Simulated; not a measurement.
# Molecular dynamics, with input and output: C4H12AlF (part 1 of 5)

- system: C4H12AlF
- method: RHF/6-31G*

It belongs to a series of runs on one base structure; here: dynamics from the highest image of the converged band. Figures and captions count atoms from 1; the log counts them from 0 in places.

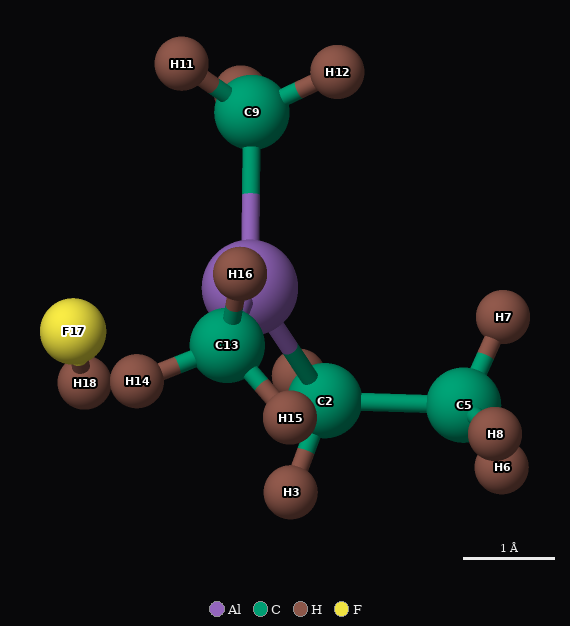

*The input geometry (ball-and-stick view, seen at a tilt; atoms are numbered from 1 in the order of the input). Sticks mark near contacts.*

Bond lengths as drawn: Al–C 1.98 to 2.00 Å, C–C 1.54 Å, C–H 1.09 Å and F–H 0.92 Å.

## Input file
```yaml
crystal:
  periodic: [false, false, false]
  atoms:
    - { symbol: Al, position_ang: [-0.009836, -0.127823, 0.176498] }
    - { symbol: C, position_ang: [0.07001, 0.057285, 2.171189] }
    - { symbol: H, position_ang: [-0.848727, -0.324903, 2.624971] }
    - { symbol: H, position_ang: [0.879416, -0.553763, 2.582496] }
    - { symbol: C, position_ang: [0.276168, 1.505004, 2.658464] }
    - { symbol: H, position_ang: [0.311224, 1.576217, 3.742908] }
    - { symbol: H, position_ang: [1.20632, 1.922341, 2.280823] }
    - { symbol: H, position_ang: [-0.52798, 2.155141, 2.322388] }
    - { symbol: C, position_ang: [1.691562, -0.087279, -0.842847] }
    - { symbol: H, position_ang: [2.515928, -0.565443, -0.315464] }
    - { symbol: H, position_ang: [1.605057, -0.57218, -1.814215] }
    - { symbol: H, position_ang: [2.004469, 0.93896, -1.039422] }
    - { symbol: C, position_ang: [-1.730653, 0.258779, -0.737771] }
    - { symbol: H, position_ang: [-2.315685, -0.645325, -0.907334] }
    - { symbol: H, position_ang: [-2.361938, 0.92877, -0.155437] }
    - { symbol: H, position_ang: [-1.587765, 0.721536, -1.712594] }
    - { symbol: F, position_ang: [-0.199374, -2.285138, 0.420108] }
    - { symbol: H, position_ang: [-0.137498, -2.471979, 1.318937] }
basis:
  gaussian: { orbitals: "6-31G*" }
hamiltonian:
  xc: hf
md:
  timestep: 0.5
  n_steps: 129
  ensemble: nve
  temperature: 300.0
  initial_velocities: maxwell_boltzmann
  seed: 6956
```

Launched with:
```bash
dft run input.yaml --threads 2 --pin off --max-ram 3072MiB --backend cpu --events-out ev --progress --plain --runs-dir out
```

## What the program printed
```
Engine: dft, x86_64-unknown-linux-gnu
Functional definition: HF
  exchange = exact_x
  correlation = 0
1374 factors; integrals over basis functions are off by at most 4.1e-4 eV
mean field evaluation 1: about -13595.9824 eV, gradient 4.1e1 eV
mean field evaluation 2: about -13596.0515 eV, gradient 4.1e1 eV
mean field evaluation 4: about -13600.2293 eV, gradient 3.4e0 eV
mean field evaluation 8: about -13600.2700 eV, gradient 2.0e-1 eV
mean field -13600.27011746 eV, -499.8007082225 hartree, gradient 2.0e-5 eV, S^2 0.000000; 0 other end points of the search recorded, 0 dependent functions left out
the calculation of the forces begins
reference -13600.27011746 eV, -499.8007082225 hartree; 29, 29 occupied and 89, 89 virtual orbitals, 1374 factors
md step     0: t =     0.00 fs  T =   300.0 K  F+E_penalty+E_count = -13600.27011746 eV  E_kin = 0.620448 eV  conserved = -13599.64966947 eV  (32 SCF iters)
these checks for a lower state are left out or cut short: starts, cluster_reference, orbital_swaps, neighbouring_geometries, increment
1374 factors; integrals over basis functions are off by at most 4.1e-4 eV
mean field evaluation 16: about -13600.2499 eV, gradient 1.4e-4 eV
mean field -13600.24989343 eV, -499.7999650029 hartree, gradient 9.5e-6 eV, S^2 0.000000; 0 other end points of the search recorded, 0 dependent functions left out
the calculation of the forces begins
reference -13600.24989343 eV, -499.7999650029 hartree; 29, 29 occupied and 89, 89 virtual orbitals, 1374 factors
md step     1: t =     0.50 fs  T =   290.3 K  F+E_penalty+E_count = -13600.24989343 eV  E_kin = 0.600490 eV  conserved = -13599.64940354 eV  (30 SCF iters)
[... from here on the SCF iterations and repeated set-up lines of each step are left out, up to the last step ...]
md step     2: t =     1.00 fs  T =   264.5 K  F+E_penalty+E_count = -13600.19531493 eV  E_kin = 0.546938 eV  conserved = -13599.64837680 eV  (30 SCF iters)
md step     3: t =     1.50 fs  T =   230.1 K  F+E_penalty+E_count = -13600.12287081 eV  E_kin = 0.475944 eV  conserved = -13599.64692688 eV  (30 SCF iters)
md step     4: t =     2.00 fs  T =   198.0 K  F+E_penalty+E_count = -13600.05527226 eV  E_kin = 0.409596 eV  conserved = -13599.64567656 eV  (31 SCF iters)
md step     5: t =     2.50 fs  T =   177.3 K  F+E_penalty+E_count = -13600.01191153 eV  E_kin = 0.366697 eV  conserved = -13599.64521464 eV  (31 SCF iters)
md step     6: t =     3.00 fs  T =   171.3 K  F+E_penalty+E_count = -13600.00004030 eV  E_kin = 0.354340 eV  conserved = -13599.64570070 eV  (31 SCF iters)
md step     7: t =     3.50 fs  T =   176.8 K  F+E_penalty+E_count = -13600.01234814 eV  E_kin = 0.365581 eV  conserved = -13599.64676744 eV  (31 SCF iters)
md step     8: t =     4.00 fs  T =   185.9 K  F+E_penalty+E_count = -13600.03234702 eV  E_kin = 0.384527 eV  conserved = -13599.64782036 eV  (30 SCF iters)
md step     9: t =     4.50 fs  T =   190.9 K  F+E_penalty+E_count = -13600.04331420 eV  E_kin = 0.394889 eV  conserved = -13599.64842501 eV  (30 SCF iters)
md step    10: t =     5.00 fs  T =   187.0 K  F+E_penalty+E_count = -13600.03514314 eV  E_kin = 0.386685 eV  conserved = -13599.64845861 eV  (30 SCF iters)
md step    11: t =     5.50 fs  T =   173.4 K  F+E_penalty+E_count = -13600.00661952 eV  E_kin = 0.358596 eV  conserved = -13599.64802351 eV  (30 SCF iters)
md step    12: t =     6.00 fs  T =   153.2 K  F+E_penalty+E_count = -13599.96413510 eV  E_kin = 0.316833 eV  conserved = -13599.64730193 eV  (30 SCF iters)
md step    13: t =     6.50 fs  T =   131.7 K  F+E_penalty+E_count = -13599.91889978 eV  E_kin = 0.272417 eV  conserved = -13599.64648268 eV  (31 SCF iters)
md step    14: t =     7.00 fs  T =   115.1 K  F+E_penalty+E_count = -13599.88383822 eV  E_kin = 0.238078 eV  conserved = -13599.64576027 eV  (31 SCF iters)
md step    15: t =     7.50 fs  T =   108.8 K  F+E_penalty+E_count = -13599.87034740 eV  E_kin = 0.225008 eV  conserved = -13599.64533976 eV  (25 SCF iters)
md step    16: t =     8.00 fs  T =   115.8 K  F+E_penalty+E_count = -13599.88498526 eV  E_kin = 0.239593 eV  conserved = -13599.64539265 eV  (25 SCF iters)
md step    17: t =     8.50 fs  T =   135.8 K  F+E_penalty+E_count = -13599.92681983 eV  E_kin = 0.280847 eV  conserved = -13599.64597293 eV  (25 SCF iters)
md step    18: t =     9.00 fs  T =   164.3 K  F+E_penalty+E_count = -13599.98666745 eV  E_kin = 0.339705 eV  conserved = -13599.64696272 eV  (31 SCF iters)
md step    19: t =     9.50 fs  T =   193.9 K  F+E_penalty+E_count = -13600.04900640 eV  E_kin = 0.400913 eV  conserved = -13599.64809329 eV  (30 SCF iters)
md step    20: t =    10.00 fs  T =   216.2 K  F+E_penalty+E_count = -13600.09624694 eV  E_kin = 0.447226 eV  conserved = -13599.64902044 eV  (30 SCF iters)
md step    21: t =    10.50 fs  T =   224.7 K  F+E_penalty+E_count = -13600.11417557 eV  E_kin = 0.464760 eV  conserved = -13599.64941585 eV  (33 SCF iters)
md step    22: t =    11.00 fs  T =   216.6 K  F+E_penalty+E_count = -13600.09707501 eV  E_kin = 0.448002 eV  conserved = -13599.64907259 eV  (30 SCF iters)
md step    23: t =    11.50 fs  T =   194.7 K  F+E_penalty+E_count = -13600.05078454 eV  E_kin = 0.402750 eV  conserved = -13599.64803502 eV  (30 SCF iters)
md step    24: t =    12.00 fs  T =   166.8 K  F+E_penalty+E_count = -13599.99173987 eV  E_kin = 0.345054 eV  conserved = -13599.64668582 eV  (30 SCF iters)
md step    25: t =    12.50 fs  T =   142.8 K  F+E_penalty+E_count = -13599.94091386 eV  E_kin = 0.295278 eV  conserved = -13599.64563573 eV  (31 SCF iters)
md step    26: t =    13.00 fs  T =   130.1 K  F+E_penalty+E_count = -13599.91451296 eV  E_kin = 0.269130 eV  conserved = -13599.64538341 eV  (30 SCF iters)
md step    27: t =    13.50 fs  T =   130.8 K  F+E_penalty+E_count = -13599.91650066 eV  E_kin = 0.270521 eV  conserved = -13599.64597930 eV  (31 SCF iters)
md step    28: t =    14.00 fs  T =   140.6 K  F+E_penalty+E_count = -13599.93777107 eV  E_kin = 0.290754 eV  conserved = -13599.64701709 eV  (31 SCF iters)
md step    29: t =    14.50 fs  T =   151.9 K  F+E_penalty+E_count = -13599.96213216 eV  E_kin = 0.314181 eV  conserved = -13599.64795093 eV  (31 SCF iters)
md step    30: t =    15.00 fs  T =   157.7 K  F+E_penalty+E_count = -13599.97458309 eV  E_kin = 0.326161 eV  conserved = -13599.64842238 eV  (30 SCF iters)
md step    31: t =    15.50 fs  T =   154.1 K  F+E_penalty+E_count = -13599.96705059 eV  E_kin = 0.318695 eV  conserved = -13599.64835549 eV  (30 SCF iters)
md step    32: t =    16.00 fs  T =   141.2 K  F+E_penalty+E_count = -13599.93992162 eV  E_kin = 0.292058 eV  conserved = -13599.64786347 eV  (31 SCF iters)
md step    33: t =    16.50 fs  T =   122.5 K  F+E_penalty+E_count = -13599.90053474 eV  E_kin = 0.253410 eV  conserved = -13599.64712515 eV  (31 SCF iters)
md step    34: t =    17.00 fs  T =   103.5 K  F+E_penalty+E_count = -13599.86040591 eV  E_kin = 0.214079 eV  conserved = -13599.64632722 eV  (31 SCF iters)
md step    35: t =    17.50 fs  T =    90.2 K  F+E_penalty+E_count = -13599.83215038 eV  E_kin = 0.186489 eV  conserved = -13599.64566095 eV  (25 SCF iters)
md step    36: t =    18.00 fs  T =    87.5 K  F+E_penalty+E_count = -13599.82630118 eV  E_kin = 0.180983 eV  conserved = -13599.64531834 eV  (25 SCF iters)
md step    37: t =    18.50 fs  T =    98.0 K  F+E_penalty+E_count = -13599.84821524 eV  E_kin = 0.202769 eV  conserved = -13599.64544644 eV  (25 SCF iters)
md step    38: t =    19.00 fs  T =   120.8 K  F+E_penalty+E_count = -13599.89581048 eV  E_kin = 0.249738 eV  conserved = -13599.64607222 eV  (25 SCF iters)
md step    39: t =    19.50 fs  T =   151.0 K  F+E_penalty+E_count = -13599.95924518 eV  E_kin = 0.312192 eV  conserved = -13599.64705357 eV  (31 SCF iters)
md step    40: t =    20.00 fs  T =   181.4 K  F+E_penalty+E_count = -13600.02322794 eV  E_kin = 0.375127 eV  conserved = -13599.64810137 eV  (30 SCF iters)
md step    41: t =    20.50 fs  T =   204.4 K  F+E_penalty+E_count = -13600.07158641 eV  E_kin = 0.422723 eV  conserved = -13599.64886330 eV  (29 SCF iters)
md step    42: t =    21.00 fs  T =   214.5 K  F+E_penalty+E_count = -13600.09276147 eV  E_kin = 0.443723 eV  conserved = -13599.64903853 eV  (30 SCF iters)
md step    43: t =    21.50 fs  T =   210.8 K  F+E_penalty+E_count = -13600.08439942 eV  E_kin = 0.435893 eV  conserved = -13599.64850622 eV  (30 SCF iters)
md step    44: t =    22.00 fs  T =   197.1 K  F+E_penalty+E_count = -13600.05503212 eV  E_kin = 0.407592 eV  conserved = -13599.64744061 eV  (33 SCF iters)
md step    45: t =    22.50 fs  T =   181.3 K  F+E_penalty+E_count = -13600.02118641 eV  E_kin = 0.374868 eV  conserved = -13599.64631865 eV  (31 SCF iters)
md step    46: t =    23.00 fs  T =   171.3 K  F+E_penalty+E_count = -13600.00006459 eV  E_kin = 0.354363 eV  conserved = -13599.64570165 eV  (30 SCF iters)
md step    47: t =    23.50 fs  T =   171.8 K  F+E_penalty+E_count = -13600.00114921 eV  E_kin = 0.355271 eV  conserved = -13599.64587843 eV  (31 SCF iters)
md step    48: t =    24.00 fs  T =   181.4 K  F+E_penalty+E_count = -13600.02189894 eV  E_kin = 0.375226 eV  conserved = -13599.64667286 eV  (31 SCF iters)
md step    49: t =    24.50 fs  T =   194.7 K  F+E_penalty+E_count = -13600.05025436 eV  E_kin = 0.402642 eV  conserved = -13599.64761256 eV  (31 SCF iters)
md step    50: t =    25.00 fs  T =   204.7 K  F+E_penalty+E_count = -13600.07161113 eV  E_kin = 0.423340 eV  conserved = -13599.64827103 eV  (30 SCF iters)
md step    51: t =    25.50 fs  T =   206.4 K  F+E_penalty+E_count = -13600.07535243 eV  E_kin = 0.426882 eV  conserved = -13599.64847009 eV  (30 SCF iters)
md step    52: t =    26.00 fs  T =   198.1 K  F+E_penalty+E_count = -13600.05786218 eV  E_kin = 0.409614 eV  conserved = -13599.64824834 eV  (30 SCF iters)
md step    53: t =    26.50 fs  T =   181.1 K  F+E_penalty+E_count = -13600.02224023 eV  E_kin = 0.374508 eV  conserved = -13599.64773224 eV  (30 SCF iters)
md step    54: t =    27.00 fs  T =   159.3 K  F+E_penalty+E_count = -13599.97648706 eV  E_kin = 0.329437 eV  conserved = -13599.64705031 eV  (31 SCF iters)
md step    55: t =    27.50 fs  T =   137.8 K  F+E_penalty+E_count = -13599.93142602 eV  E_kin = 0.285095 eV  conserved = -13599.64633102 eV  (31 SCF iters)
md step    56: t =    28.00 fs  T =   122.2 K  F+E_penalty+E_count = -13599.89850865 eV  E_kin = 0.252775 eV  conserved = -13599.64573401 eV  (31 SCF iters)
md step    57: t =    28.50 fs  T =   116.9 K  F+E_penalty+E_count = -13599.88715645 eV  E_kin = 0.241706 eV  conserved = -13599.64545063 eV  (25 SCF iters)
md step    58: t =    29.00 fs  T =   123.8 K  F+E_penalty+E_count = -13599.90173299 eV  E_kin = 0.256092 eV  conserved = -13599.64564055 eV  (25 SCF iters)
md step    59: t =    29.50 fs  T =   141.6 K  F+E_penalty+E_count = -13599.93915143 eV  E_kin = 0.292821 eV  conserved = -13599.64633018 eV  (31 SCF iters)
md step    60: t =    30.00 fs  T =   165.0 K  F+E_penalty+E_count = -13599.98860269 eV  E_kin = 0.341250 eV  conserved = -13599.64735244 eV  (31 SCF iters)
md step    61: t =    30.50 fs  T =   186.6 K  F+E_penalty+E_count = -13600.03426598 eV  E_kin = 0.385887 eV  conserved = -13599.64837866 eV  (30 SCF iters)
md step    62: t =    31.00 fs  T =   198.9 K  F+E_penalty+E_count = -13600.06048609 eV  E_kin = 0.411460 eV  conserved = -13599.64902617 eV  (30 SCF iters)
md step    63: t =    31.50 fs  T =   197.6 K  F+E_penalty+E_count = -13600.05771638 eV  E_kin = 0.408716 eV  conserved = -13599.64899997 eV  (30 SCF iters)
md step    64: t =    32.00 fs  T =   183.1 K  F+E_penalty+E_count = -13600.02697929 eV  E_kin = 0.378741 eV  conserved = -13599.64823820 eV  (30 SCF iters)
md step    65: t =    32.50 fs  T =   161.3 K  F+E_penalty+E_count = -13599.98058605 eV  E_kin = 0.333571 eV  conserved = -13599.64701534 eV  (31 SCF iters)
md step    66: t =    33.00 fs  T =   141.1 K  F+E_penalty+E_count = -13599.93768422 eV  E_kin = 0.291792 eV  conserved = -13599.64589250 eV  (33 SCF iters)
md step    67: t =    33.50 fs  T =   130.6 K  F+E_penalty+E_count = -13599.91562810 eV  E_kin = 0.270192 eV  conserved = -13599.64543581 eV  (31 SCF iters)
md step    68: t =    34.00 fs  T =   133.3 K  F+E_penalty+E_count = -13599.92146461 eV  E_kin = 0.275612 eV  conserved = -13599.64585213 eV  (31 SCF iters)
md step    69: t =    34.50 fs  T =   146.0 K  F+E_penalty+E_count = -13599.94883110 eV  E_kin = 0.301974 eV  conserved = -13599.64685693 eV  (31 SCF iters)
md step    70: t =    35.00 fs  T =   161.6 K  F+E_penalty+E_count = -13599.98213298 eV  E_kin = 0.334225 eV  conserved = -13599.64790750 eV  (30 SCF iters)
md step    71: t =    35.50 fs  T =   172.2 K  F+E_penalty+E_count = -13600.00468701 eV  E_kin = 0.356123 eV  conserved = -13599.64856447 eV  (30 SCF iters)
md step    72: t =    36.00 fs  T =   172.6 K  F+E_penalty+E_count = -13600.00556733 eV  E_kin = 0.356891 eV  conserved = -13599.64867654 eV  (30 SCF iters)
md step    73: t =    36.50 fs  T =   161.5 K  F+E_penalty+E_count = -13599.98226471 eV  E_kin = 0.333937 eV  conserved = -13599.64832802 eV  (30 SCF iters)
md step    74: t =    37.00 fs  T =   141.2 K  F+E_penalty+E_count = -13599.93970004 eV  E_kin = 0.292008 eV  conserved = -13599.64769232 eV  (30 SCF iters)
md step    75: t =    37.50 fs  T =   116.4 K  F+E_penalty+E_count = -13599.88764524 eV  E_kin = 0.240710 eV  conserved = -13599.64693551 eV  (30 SCF iters)
md step    76: t =    38.00 fs  T =    92.8 K  F+E_penalty+E_count = -13599.83804200 eV  E_kin = 0.191840 eV  conserved = -13599.64620212 eV  (31 SCF iters)
md step    77: t =    38.50 fs  T =    75.9 K  F+E_penalty+E_count = -13599.80253571 eV  E_kin = 0.156892 eV  conserved = -13599.64564410 eV  (25 SCF iters)
md step    78: t =    39.00 fs  T =    69.9 K  F+E_penalty+E_count = -13599.78993300 eV  E_kin = 0.144509 eV  conserved = -13599.64542446 eV  (25 SCF iters)
md step    79: t =    39.50 fs  T =    76.4 K  F+E_penalty+E_count = -13599.80361745 eV  E_kin = 0.157952 eV  conserved = -13599.64566565 eV  (25 SCF iters)
md step    80: t =    40.00 fs  T =    93.5 K  F+E_penalty+E_count = -13599.83972556 eV  E_kin = 0.193356 eV  conserved = -13599.64636956 eV  (25 SCF iters)
md step    81: t =    40.50 fs  T =   116.0 K  F+E_penalty+E_count = -13599.88724576 eV  E_kin = 0.239872 eV  conserved = -13599.64737421 eV  (30 SCF iters)
md step    82: t =    41.00 fs  T =   136.5 K  F+E_penalty+E_count = -13599.93066540 eV  E_kin = 0.282288 eV  conserved = -13599.64837706 eV  (31 SCF iters)
md step    83: t =    41.50 fs  T =   147.8 K  F+E_penalty+E_count = -13599.95477522 eV  E_kin = 0.305763 eV  conserved = -13599.64901238 eV  (30 SCF iters)
md step    84: t =    42.00 fs  T =   145.7 K  F+E_penalty+E_count = -13599.95038548 eV  E_kin = 0.301420 eV  conserved = -13599.64896498 eV  (30 SCF iters)
md step    85: t =    42.50 fs  T =   131.0 K  F+E_penalty+E_count = -13599.91908079 eV  E_kin = 0.270953 eV  conserved = -13599.64812765 eV  (30 SCF iters)
md step    86: t =    43.00 fs  T =   110.1 K  F+E_penalty+E_count = -13599.87455147 eV  E_kin = 0.227791 eV  conserved = -13599.64676055 eV  (31 SCF iters)
md step    87: t =    43.50 fs  T =    93.2 K  F+E_penalty+E_count = -13599.83827898 eV  E_kin = 0.192792 eV  conserved = -13599.64548656 eV  (31 SCF iters)
md step    88: t =    44.00 fs  T =    89.4 K  F+E_penalty+E_count = -13599.82995606 eV  E_kin = 0.184977 eV  conserved = -13599.64497879 eV  (24 SCF iters)
md step    89: t =    44.50 fs  T =   102.5 K  F+E_penalty+E_count = -13599.85741769 eV  E_kin = 0.211921 eV  conserved = -13599.64549638 eV  (33 SCF iters)
md step    90: t =    45.00 fs  T =   128.6 K  F+E_penalty+E_count = -13599.91276539 eV  E_kin = 0.266062 eV  conserved = -13599.64670366 eV  (31 SCF iters)
md step    91: t =    45.50 fs  T =   159.2 K  F+E_penalty+E_count = -13599.97726562 eV  E_kin = 0.329307 eV  conserved = -13599.64795900 eV  (30 SCF iters)
md step    92: t =    46.00 fs  T =   184.8 K  F+E_penalty+E_count = -13600.03095425 eV  E_kin = 0.382197 eV  conserved = -13599.64875754 eV  (30 SCF iters)
md step    93: t =    46.50 fs  T =   199.0 K  F+E_penalty+E_count = -13600.06053458 eV  E_kin = 0.411600 eV  conserved = -13599.64893428 eV  (30 SCF iters)
md step    94: t =    47.00 fs  T =   200.1 K  F+E_penalty+E_count = -13600.06234168 eV  E_kin = 0.413757 eV  conserved = -13599.64858515 eV  (30 SCF iters)
```

Timing: the run behind this (18 atoms in its input) needed 7.7 min of wall time on 2 threads of AMD EPYC 7R43 (Zen 3), with a peak memory of 0.3 GiB. The host was shared, so the time is rough. The program was a development build.
